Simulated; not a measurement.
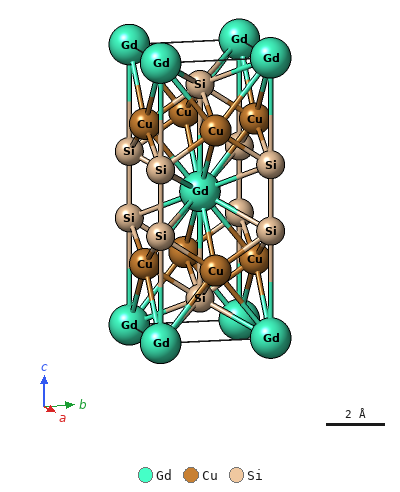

Fig. 1: The structure (ball-and-stick view of the cell 2 times as large as that of the calculation, set on its symmetry axes, seen slightly off an axis).

Single-point calculation, with input and output: GdCu2Si2 (part 1 of 2)

The run: single-point calculation of GdCu2Si2 (I4/mmm, 5 atoms in the cell). Method and program: DFT, LDA, plane waves, PAW, spin-polarised.

The structure was built on a prototype by a generator; it need not be a known phase. Figures and captions count atoms from 1; the log counts them from 0 in places.

### Input
```yaml
crystal:
  lattice:
    - [-2.0058560422, 2.0058560422, 4.985391458]
    - [2.0058560422, -2.0058560422, 4.985391458]
    - [2.0058560422, 2.0058560422, -4.985391458]
  atoms:
    - { symbol: Gd, position: [0.0, 0.0, 0.0], spin: 7.0 }
    - { symbol: Cu, position: [0.75, 0.25, 0.5] }
    - { symbol: Cu, position: [0.25, 0.75, 0.5] }
    - { symbol: Si, position: [0.3813460907, 0.3813460907, 0.0] }
    - { symbol: Si, position: [0.6186539093, 0.6186539093, 0.0] }
basis:
  ecutwfc: 420
  ecutrho_ratio: 4
kpoints:
  mp_grid: { grid: [10, 10, 10] }
hamiltonian:
  xc: lda
scf:
  occupations: { method: gaussian, width: 0.05 }
output:
  forces: true
  stress: true
  write_density: true
  write_potential: true
  elf: true
  volumetric_format: npy
magnetization:
  spin_polarized: true
```

Hardware: 4 threads of AMD EPYC (Zen 3), 189 GiB of memory available, shared host.

Launch command:
```bash
dft run input.yaml --threads 4 --pin off --max-ram 8192MiB --backend cpu --events-out ev --progress --plain --runs-dir out
```

### What the program printed
```
Engine: dft, x86_64-unknown-linux-gnu
Pseudopotentials: kind: paw
Pseudopotential: Gd, paw, valence charge 18, recommended cutoff 420 eV (normal), Gd.paw
Pseudopotential: Cu, paw, valence charge 19, recommended cutoff 420 eV (normal), Cu.paw
Pseudopotential: Si, paw, valence charge 4, recommended cutoff 420 eV (normal), Si.paw
Functional definition: SPW92
  exchange = slater_x
  correlation = pw_c
Crystal: 5 atoms, lattice volume = 80.234 Å³
Basis set: ecut = 420 eV, 1589 PW (Γ)
Bands: 43, of which v1, the nominal top of the filled ones, is band 32 counted from 1 (31 counted from 0)
Symmetry: 16 space group operations
Space group: I4/mmm (ITA 139), of the structure as read, at distance tolerance 4.3e-5 Å
Magnetic group: BNS 139.531 (UNI 1191), of the structure as read, at distance tolerance 4.3e-5 Å
k-points: 102 of 1000
Non-local potential: Gd, projectors of the file, l = 0: 3, l = 1: 2, l = 2: 2, l = 3: 3
Non-local potential: Cu, projectors of the file, l = 0: 3, l = 1: 2, l = 2: 3, l = 3: 1
Non-local potential: Si, projectors of the file, l = 0: 2, l = 1: 2, l = 2: 2
PAW form: soft (Blöchl's): semilocal exchange-correlation on the pseudo side does not see the compensation charge
PAW frozen core: Gd, regenerated for the run's functional, and the local potential with it (the file was generated under x = pbe(κ = 0.804, μ = 0.2195149727645171), c = pbe(β = 0.06672455060314922))
PAW frozen core: Cu, regenerated for the run's functional, and the local potential with it (the file was generated under x = pbe(κ = 0.804, μ = 0.2195149727645171), c = pbe(β = 0.06672455060314922))
PAW frozen core: Si, regenerated for the run's functional, and the local potential with it (the file was generated under x = pbe(κ = 0.804, μ = 0.2195149727645171), c = pbe(β = 0.06672455060314922))
PAW one-centre angular grid: Gd, 590 points (default); XC on 64 Gauss nodes
PAW one-centre angular grid: Cu, 590 points (default); XC on 64 Gauss nodes
PAW one-centre angular grid: Si, 110 points (default); XC on 64 Gauss nodes
Initial density: superposition of atomic densities (chi_scale 0.1, normalization cell, long waves kept (reshape's long-wave potential 0.00 eV rms))
Starting moments: Σ|m| = 7 μB on 1 of 5 sites
Initial wavefunctions: pseudopotential atomic-orbital guess
Functional: x = slater, c = lda
SCF iter   1: F=—  HF=-23478.729711 eV  |F-HF|=—  |Δ(HF+E_count)|=         —  Δρ=3.40e-1 (↑3.38e-1 ↓3.40e-1)  dr2=3.35e2  dr2_m=1.81e-2  M=7.032 μB ∫|m|=7.145 μB  β_m=0.30  ethr=3.10e-3  ⟨swp⟩=6.5  Hψ=33971  notcnv=0
Mixer restart at iter 1: flushing history
preconditioner: auto → Kerker (q_TF=auto, 2.627 Å⁻¹)  [metal: Δε(μ)=0.004 eV  Ē_g=8.123 eV  σ=0.050 eV  W_gap=0.05  n_scr=32 (ndim 8)  ℏωp=28.1 eV  f_vac=0.000  D(μ)=4.38/eV (n_scr^D=36)]
spin=Collinear: Kerker preconditioning applied to the charge; magnetization (m = ρ↑ − ρ↓) channel mixes plain (no charge-response kernel on spin).
SCF iter   2: F=—  HF=-23473.067503 eV  |F-HF|=—  |Δ(HF+E_count)|=    5.66e0  Δρ=1.47e-1 (↑1.45e-1 ↓1.47e-1)  dr2=3.29e1  dr2_m=6.07e-2  M=6.863 μB ∫|m|=6.926 μB  β_m=0.26  ethr=3.10e-3  ⟨swp⟩=3.9  Hψ=28026  notcnv=0  defer=634
SCF iter   3: F=—  HF=-23459.580176 eV  |F-HF|=—  |Δ(HF+E_count)|=    1.35e1  Δρ=4.91e-2 (↑4.72e-2 ↓4.91e-2)  dr2=3.02e0  dr2_m=4.93e-2  M=6.851 μB ∫|m|=6.922 μB  β_m=0.40  ethr=3.10e-3  ⟨swp⟩=3.1  Hψ=23503  notcnv=0  defer=701
SCF iter   4: F=—  HF=-23458.744518 eV  |F-HF|=—  |Δ(HF+E_count)|=   8.36e-1  Δρ=2.21e-2 (↑2.12e-2 ↓2.21e-2)  dr2=1.83e0  dr2_m=2.40e-2  M=6.844 μB ∫|m|=6.944 μB  β_m=0.64  ethr=3.10e-3  ⟨swp⟩=3.0  Hψ=19486  notcnv=0  defer=748
SCF iter   5: F=—  HF=-23459.038334 eV  |F-HF|=—  |Δ(HF+E_count)|=   2.94e-1  Δρ=3.02e-2 (↑2.95e-2 ↓3.02e-2)  dr2=1.91e0  dr2_m=1.11e-2  M=6.928 μB ∫|m|=7.035 μB  β_m=0.74  ethr=2.86e-3  ⟨swp⟩=2.2  Hψ=15663  notcnv=0  defer=720
SCF iter   6: F=—  HF=-23458.940665 eV  |F-HF|=—  |Δ(HF+E_count)|=   9.77e-2  Δρ=2.16e-2 (↑2.08e-2 ↓2.16e-2)  dr2=1.17e0  dr2_m=2.42e-3  M=6.958 μB ∫|m|=7.068 μB  β_m=0.77  ethr=2.86e-3  ⟨swp⟩=1.8  Hψ=11484  notcnv=0  defer=714
SCF iter   7: F=—  HF=-23458.868339 eV  |F-HF|=—  |Δ(HF+E_count)|=   7.23e-2  Δρ=1.38e-2 (↑1.35e-2 ↓1.38e-2)  dr2=5.47e-1  dr2_m=1.79e-3  M=6.964 μB ∫|m|=7.086 μB  β_m=0.63  ethr=1.83e-3  ⟨swp⟩=2.5  Hψ=11298  notcnv=0  defer=716
SCF iter   8: F=—  HF=-23458.827644 eV  |F-HF|=—  |Δ(HF+E_count)|=   4.07e-2  Δρ=9.29e-3 (↑9.03e-3 ↓9.29e-3)  dr2=2.96e-1  dr2_m=3.21e-4  M=6.967 μB ∫|m|=7.094 μB  β_m=0.58  ethr=8.55e-4  ⟨swp⟩=2.0  Hψ=11186  notcnv=0  defer=722
SCF iter   9: F=—  HF=-23458.785405 eV  |F-HF|=—  |Δ(HF+E_count)|=   4.22e-2  Δρ=3.34e-3 (↑3.28e-3 ↓3.34e-3)  dr2=3.96e-2  dr2_m=1.30e-4  M=6.961 μB ∫|m|=7.093 μB  β_m=0.59  ethr=4.63e-4  ⟨swp⟩=2.0  Hψ=10748  notcnv=0  defer=748
SCF iter  10: F=—  HF=-23458.779704 eV  |F-HF|=—  |Δ(HF+E_count)|=   5.70e-3  Δρ=2.44e-4 (↑2.23e-4 ↓2.44e-4)  dr2=2.72e-4  dr2_m=4.40e-6  M=6.961 μB ∫|m|=7.096 μB  β_m=0.78  ethr=6.19e-5  ⟨swp⟩=2.1  Hψ=11918  notcnv=0  defer=757
SCF iter  11: F=—  HF=-23458.779760 eV  |F-HF|=—  |Δ(HF+E_count)|=   5.64e-5  Δρ=1.42e-4 (↑8.44e-5 ↓1.42e-4)  dr2=3.03e-5  dr2_m=1.83e-6  M=6.960 μB ∫|m|=7.095 μB  β_m=0.89  ethr=4.25e-7  ⟨swp⟩=2.1  Hψ=12596  notcnv=0  defer=759
SCF iter  12: F=—  HF=-23458.779774 eV  |F-HF|=—  |Δ(HF+E_count)|=   1.33e-5  Δρ=7.62e-5 (↑7.25e-5 ↓7.62e-5)  dr2=1.17e-5  dr2_m=3.22e-8  M=6.959 μB ∫|m|=7.094 μB  β_m=0.95  ethr=4.74e-8  ⟨swp⟩=2.0  Hψ=12953  notcnv=0  defer=759
SCF iter  13: F=—  HF=-23458.779771 eV  |F-HF|=—  |Δ(HF+E_count)|=   2.14e-6  Δρ=1.40e-5 (↑1.39e-5 ↓1.40e-5)  dr2=4.77e-7  dr2_m=4.63e-9  M=6.959 μB ∫|m|=7.094 μB  β_m=0.95  ethr=1.83e-8  ⟨swp⟩=2.6  Hψ=12068  notcnv=0  defer=759
SCF iter  14: F=—  HF=-23458.779771 eV  |F-HF|=—  |Δ(HF+E_count)|=   1.11e-7  Δρ=1.51e-5 (↑1.33e-5 ↓1.51e-5)  dr2=4.21e-7  dr2_m=4.80e-9  M=6.959 μB ∫|m|=7.094 μB  β_m=0.91  ethr=7.45e-10  ⟨swp⟩=2.0  Hψ=14928  notcnv=0  defer=759
SCF iter  15: F=—  HF=-23458.779771 eV  |F-HF|=—  |Δ(HF+E_count)|=   2.30e-8  Δρ=4.35e-6 (↑2.42e-6 ↓4.35e-6)  dr2=3.01e-8  dr2_m=1.42e-9  M=6.959 μB ∫|m|=7.094 μB  β_m=0.79  ethr=6.58e-10  ⟨swp⟩=2.0  Hψ=11855  notcnv=0  defer=759
SCF iter  16: F=-23458.779771 eV  HF=-23458.779771 eV  |F-HF|=1.99e-8  |Δ(HF+E_count)|=   7.58e-9  Δρ=4.61e-6 (↑7.03e-7 ↓4.61e-6)  dr2=1.91e-8  dr2_m=3.65e-9  M=6.959 μB ∫|m|=7.094 μB  ethr=4.70e-11  ⟨swp⟩=13.2  Hψ=62119  notcnv=0
SCF 1 converged in 16 iterations: F = -23458.779771 eV  dr2 = 1.91e-8
  greatest PAW one-centre occupation: 1.000 electrons in one spin orbital (limit 2), on the Cu atom at site 2 (counted from 0), in its partial waves of l = 0
```

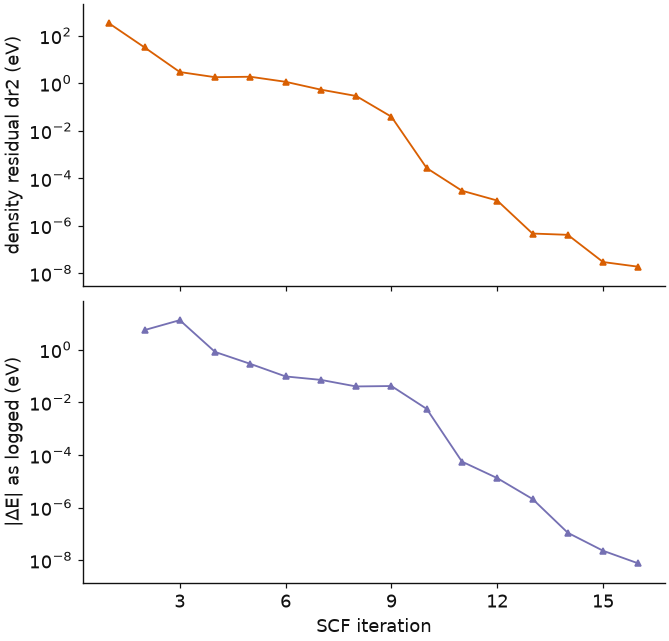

Fig. 2: Convergence of the self-consistent field: density residual dr2 and size of the energy change against the SCF iteration. The residual falls almost steadily, with no more than small rises.

```
SCF converged after 16 iterations
Magnetization: 6.9591 μB (35.4795 up, 28.5205 down)
Absolute magnetization: 7.0997 μB (∫|ρ↑−ρ↓|, with the PAW one-centre terms)
Spin contamination: 0.0529 ħ² per cell (⟨S²⟩ above its minimum at these occupations)
Per-site moments (μB) at R_I (Å): [(6.931882709191014, 1.2678304874995783), (-0.006515105129004204, 0.9881567981942312), (-0.006515105129003848, 0.9881567981942312), (-0.015849201748500186, 0.9760347067061692), (-0.01584920174850064, 0.9760347067061692)]
Free energy (F): -23458.779771 eV
Harris-Foulkes:  -23458.779771 eV  (|F-HF|=1.99e-8)
Internal energy: -23458.778054 eV  (E = F + TS)
E sigma→0 (E₀):  -23458.778913 eV
Entropy (-TS):   -0.001717 eV (-0.343 meV/atom)
Fermi energy:    13.455052 eV
--- Per-component energies (eV) ---
  E_band       = -806.496910
  E_kinetic    = 1087.817176
  E_local      = -12575.299090  (includes V_loc(G=0)·N_el)
  E_nonlocal   = 1131.728566
  E_hartree    = 5570.974632
  E_xc         = -522.697793
  E_vxc        = -582.567208  (∫ρ·V_xc dr)
  E_paw        = -10399.974060  (= ΣΔE_a)
  E_vpaw       = -1010.133981  (= ΣTr[D̂ρ^β])
  E_aug_tail   = 0.000465  (compensation charges beyond the density's cutoff)
  E_ewald      = -7753.674965
  E_core_change = 2.347015  (= ΣΔE_core)
  E_smearing   = -0.001717  (= −TS)
  E_closure    = 0.000000  (closes the sum)
  Σ components = -23458.779771   (vs F -23458.779771, Δ=0.00e0)
--- Forces (eV/Å), atoms counted from 1 ---
  atom   1  Gd     0.00000000     0.00000000    -0.00000000
  atom   2  Cu     0.00000000     0.00000000     0.00000000
  atom   3  Cu     0.00000000     0.00000000     0.00000000
  atom   4  Si     0.00000000     0.00000000    -0.26046688
  atom   5  Si     0.00000000     0.00000000     0.26046688
  max |Σ_I F_I| component: 5.55e-17 eV/Å
--- Stress (GPa, compression-positive) ---
       -8.022856      -0.000000      -0.000000
       -0.000000      -8.022856       0.000000
        0.000000      -0.000000      -7.905056
  P = ⅓ Tr σ = -7.9836 GPa (-79.836 kbar)
--- Band table (eV; the first three rows and the last of 204) ---
  k-point 0 ↑: bands = ["-99.0513", "-99.0493", "-56.8739", "-56.8713", "-56.8562", "-56.8562", "-56.8413", "-56.8413", "-31.2023", "-8.7073", "-8.6263", "-8.6263", "2.4110", "6.5743", "7.3426", "8.9487", "8.9487", "9.1781", "9.2155", "9.2350", "9.2350", "9.2731", "9.2748", "9.4384", "9.4384", "9.9717", "9.9788", "9.9788", "10.1904", "10.3333", "10.3756", "10.8060", "11.6425", "11.6425", "12.4969", "14.3942", "14.3942", "15.8659", "15.9201", "17.1939", "17.3842", "17.5877", "18.6321"]
  k-point 1 ↑: bands = ["-99.0512", "-99.0494", "-56.8738", "-56.8714", "-56.8564", "-56.8547", "-56.8428", "-56.8411", "-31.2012", "-8.7037", "-8.6443", "-8.6399", "2.5992", "6.5396", "7.4863", "8.8421", "8.9956", "9.1653", "9.2118", "9.2383", "9.2545", "9.2563", "9.2795", "9.4300", "9.4350", "9.6900", "9.9299", "10.1314", "10.2956", "10.3271", "10.3459", "10.4852", "11.5242", "11.7282", "12.2488", "13.3027", "14.9411", "16.4600", "16.6541", "16.6638", "17.4548", "18.5637", "18.6561"]
```
